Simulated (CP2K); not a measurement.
# CH3ClF2OSi (SMILES CO[Si](F)(F)Cl): GFN2-xTB

Aim: the energy difference between two shapes of CH3ClF2OSi at GFN2-xTB, from 2 runs. 

The calculation is run with CP2K 2026.2.

3 further runs of the same task are left out: 1 that didn't finish, 2 set aside as unsound or not needed.

### Step 1. The molecule

CH3ClF2OSi has 9 atoms, charge 0, and is taken as a singlet. SMILES: `CO[Si](F)(F)Cl`. The coordinates come from a GFN2-xTB relaxation. This is one conformer, not always the lowest.

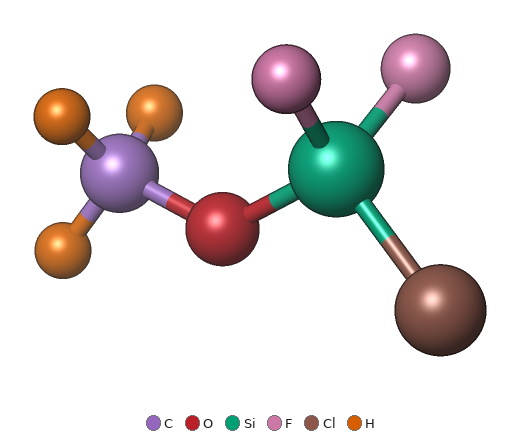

Viewed from a chosen angle; carbon purple, oxygen red, silicon teal, fluorine pink, chlorine brown, hydrogen orange.

### Step 2. Energy and forces at GFN2-xTB

job.inp reads:

```
&FORCE_EVAL
 METHOD QUICKSTEP
 &DFT
  &QS
   METHOD XTB
   EPS_DEFAULT 1.0E-10
   &XTB
    GFN_TYPE TBLITE
    &TBLITE
     METHOD GFN2
    &END
    CHECK_ATOMIC_CHARGES F
   &END
  &END
  &POISSON
   PERIODIC NONE
   POISSON_SOLVER ANALYTIC
  &END
  &SCF
   SCF_GUESS ATOMIC
   EPS_SCF 1.0E-07
   MAX_SCF 150
   ADDED_MOS 2
   &DIAGONALIZATION
    ALGORITHM STANDARD
   &END
   &MIXING
    METHOD DIRECT_P_MIXING
    ALPHA 0.4
   &END
  &END
  ! extra output
  &PRINT
   &MOMENTS
    PERIODIC F
    REFERENCE COM
    MAX_MOMENT 1
   &END
   &MO ON
    ENERGIES T
    OCCUPATION_NUMBERS T
    NDIGITS 6
    &EACH
     QS_SCF 0
    &END
    ADD_LAST NUMERIC
   &END
   &HIRSHFELD OFF
   &END
  &END
 &END
 ! atoms, cell and kinds
 &SUBSYS
  ! vacuum box
  &CELL
   ABC 12.5 14.6 12.8
   PERIODIC NONE
  &END
  &COORD
   UNIT bohr
   C     -0.3365791    -2.6836757     0.3645660
   O     -0.9045552    -0.3496749    -0.8015840
   Si     0.2133501     2.4184715    -0.4173460
   F      0.0088628     3.3286959     2.4533180
   F      3.2099266     2.4860292    -0.7780947
   Cl    -1.5687372     4.6563608    -2.7679574
   H     -0.7394309    -2.5893594     2.3823399
   H     -1.5305270    -4.1068284    -0.5204495
   H      1.6477089    -3.1600000     0.0852078
  &END
  &TOPOLOGY
   &CENTER_COORDINATES
   &END
  &END
 &END
 ! extra output
 &PRINT
  &FORCES ON
  &END
 &END
&END

&GLOBAL
 PROJECT_NAME job
 RUN_TYPE ENERGY_FORCE
 PRINT_LEVEL MEDIUM
&END
```

Run with:

```bash
$ OMP_NUM_THREADS=1 cp2k.psmp job.inp > job.out
```

Output:

```text
CP2K| version string:                                       CP2K version 2026.2
[...]
 GLOBAL| Method name                                                        CP2K
[...]
 GLOBAL| Run type                                                   ENERGY_FORCE
[...]
                             - Atoms:                                          9
[...]
                             - Spherical basis functions:                     37
[...]
 Number of electrons:                                                         38
[...]
  *** SCF run converged in    22 steps ***
[...]
  Fermi energy:                                                -0.18898554349551
[...]
 TB_DIPOLE| Moment [Debye]         -0.49902805      -2.31339330       0.10887523
 TB_DIPOLE| Derivative [a.u.]       0.00000000       0.00000000       0.00000000
[...]
 ENERGY| Total FORCE_EVAL ( QS ) energy [hartree]            -23.684091033196648
 FORCES| Atomic forces [hartree/bohr]
 FORCES|   Atom     x               y               z               |f|
 FORCES|      1 -2.24962764E-04  4.69916888E-04 -2.94539673E-04   5.98484541E-04
 FORCES|      2  2.49966620E-04 -1.58400394E-04  1.92685857E-04   3.53131471E-04
 FORCES|      3 -8.78517768E-05 -1.67567142E-04 -1.47067587E-04   2.39636301E-04
 FORCES|      4 -4.44526836E-05  7.95548493E-05  2.33950271E-04   2.51073186E-04
 FORCES|      5  6.30695941E-05 -7.31020842E-05 -2.36454925E-05   9.94022018E-05
 FORCES|      6 -7.26216560E-05  1.30274856E-04 -9.35482775E-05   1.76058863E-04
 FORCES|      7  7.90353006E-05 -1.66943335E-05  1.00338261E-04   1.28813998E-04
 FORCES|      8  2.73085968E-05 -1.68672951E-04 -8.65215928E-06   1.71088234E-04
 FORCES|      9  1.05087692E-05 -9.53096886E-05  4.04787998E-05   1.04081238E-04
 FORCES| Sum    -4.77133659E-17 -9.90825260E-17 -9.71377384E-17
 FORCES| Total atomic force                                       1.46729862E-16
[...]
```

Wall time 1.5 s (1 thread of Intel Xeon Platinum 8259CL at 2.50GHz (Skylake/Cascade Lake), shared host); peak memory 0.19 GiB.

### Step 3. The distorted shape

molecule.inp reads:

```
&GLOBAL
  PROJECT molecule
  RUN_TYPE ENERGY_FORCE
  PRINT_LEVEL MEDIUM
&END GLOBAL

&FORCE_EVAL
  METHOD QUICKSTEP
  &DFT
    &QS
      METHOD XTB
      EPS_DEFAULT 1.0E-10
      &XTB
        GFN_TYPE TBLITE
        &TBLITE
          METHOD GFN2
        &END TBLITE
        CHECK_ATOMIC_CHARGES F
      &END XTB
    &END QS
    ! no periodic images
    &POISSON
      PERIODIC NONE
      POISSON_SOLVER ANALYTIC
    &END POISSON
    ! self-consistent field
    &SCF
      SCF_GUESS ATOMIC
      EPS_SCF 1.0E-07
      MAX_SCF 150
      ADDED_MOS 2
      &DIAGONALIZATION
        ALGORITHM STANDARD
      &END DIAGONALIZATION
      &MIXING
        METHOD DIRECT_P_MIXING
        ALPHA 0.4
      &END MIXING
    &END SCF
    &PRINT
      &MOMENTS
        PERIODIC F
        REFERENCE COM
        MAX_MOMENT 1
      &END MOMENTS
      &MO ON
        ENERGIES T
        OCCUPATION_NUMBERS T
        NDIGITS 6
        &EACH
          QS_SCF 0
        &END EACH
        ADD_LAST NUMERIC
      &END MO
      &HIRSHFELD OFF
      &END HIRSHFELD
    &END PRINT
  &END DFT
  &SUBSYS
    &CELL
      ABC 12.6 14.6 12.7
      PERIODIC NONE
    &END CELL
    &COORD
      UNIT bohr
      C     -0.2496801    -2.8478210     0.3284892
      O     -0.8481129    -0.3148265    -0.6963131
      Si     0.1661542     2.4126096    -0.5680120
      F      0.1698807     3.0957720     2.3824760
      F      3.1904700     2.3729480    -0.6749988
      Cl    -1.2346223     4.6552420    -2.6729269
      H     -0.6348629    -3.0752118     2.4509729
      H     -1.7978193    -4.0275846    -0.4533094
      H      1.6504660    -3.2145035    -0.0316132
    &END COORD
    &TOPOLOGY
      &CENTER_COORDINATES
      &END CENTER_COORDINATES
    &END TOPOLOGY
  &END SUBSYS
  &PRINT
    &FORCES ON
    &END FORCES
  &END PRINT
&END FORCE_EVAL
```

Run with:

```bash
$ OMP_NUM_THREADS=1 cp2k.psmp molecule.inp > molecule.out
```

Output:

```text
CP2K| version string:                                       CP2K version 2026.2
[...]
 GLOBAL| Method name                                                        CP2K
[...]
 GLOBAL| Run type                                                   ENERGY_FORCE
[...]
                             - Atoms:                                          9
[...]
                             - Spherical basis functions:                     37
[...]
 Number of electrons:                                                         38
[...]
  *** SCF run converged in    20 steps ***
[...]
  Fermi energy:                                                -0.19672499425577
[...]
 TB_DIPOLE| Moment [Debye]         -1.35493629      -2.11646166      -1.01186788
 TB_DIPOLE| Derivative [a.u.]       0.00000000       0.00000000       0.00000000
[...]
 ENERGY| Total FORCE_EVAL ( QS ) energy [hartree]            -23.649005484982961
 FORCES| Atomic forces [hartree/bohr]
 FORCES|   Atom     x               y               z               |f|
 FORCES|      1 -5.94439245E-02  2.49111595E-02  2.12593408E-02   6.78682960E-02
 FORCES|      2 -1.64490086E-02 -7.28660004E-02  5.97339367E-03   7.49380099E-02
 FORCES|      3  7.81546356E-02 -5.30531808E-02  9.69692321E-02   1.35372889E-01
 FORCES|      4 -7.73863036E-03  9.41842565E-03  9.34808492E-03   1.53616351E-02
 FORCES|      5  1.02485159E-02  1.82075961E-05 -9.49261542E-03   1.39693291E-02
 FORCES|      6 -5.75246941E-02  8.57524066E-02 -8.29457659E-02   1.32448351E-01
 FORCES|      7  9.32720260E-03  1.78763766E-02 -2.32584667E-02   3.07817775E-02
 FORCES|      8  2.08581468E-02  2.73822410E-04 -6.92645048E-03   2.19798313E-02
 FORCES|      9  2.25677568E-02 -1.23312172E-02 -1.09267529E-02   2.79420202E-02
 FORCES| Sum    -6.59194921E-17  2.11636264E-16 -2.08166817E-17
 FORCES| Total atomic force                                       2.22640118E-16
[...]
```

It took 1.5 s on 1 thread of Intel Xeon Platinum 8259CL at 2.50GHz (Skylake/Cascade Lake), shared host; peak memory 0.19 GiB.

### Step 4. What came out

Level: GFN2-xTB.

| quantity | value |
| --- | --- |
| first shape: total energy | -23.68409 Eh |
| first shape: dipole moment (from atomic charges alone) | 2.37 D |
| first shape: HOMO energy | -12.44 eV |
| first shape: LUMO energy | -4.26 eV |
| first shape: HOMO–LUMO gap | 8.18 eV |
| first shape: largest force on an atom | 0.031 eV/Å |
| distorted shape: total energy | -23.64901 Eh |
| distorted shape: dipole moment (from atomic charges alone) | 2.71 D |
| distorted shape: HOMO energy | -12.50 eV |
| distorted shape: LUMO energy | -4.48 eV |
| distorted shape: HOMO–LUMO gap | 8.02 eV |
| distorted shape: largest force on an atom | 6.961 eV/Å |
| energy change with the atoms displaced | 0.955 eV |

In words: With the atoms displaced the energy rises by 0.95 eV (22.0 kcal/mol). The dipole (first shape) comes from point charges on the atoms alone, without atomic dipoles, so it is partial. The dipole (distorted shape) comes from point charges on the atoms alone, without atomic dipoles, so it is partial.
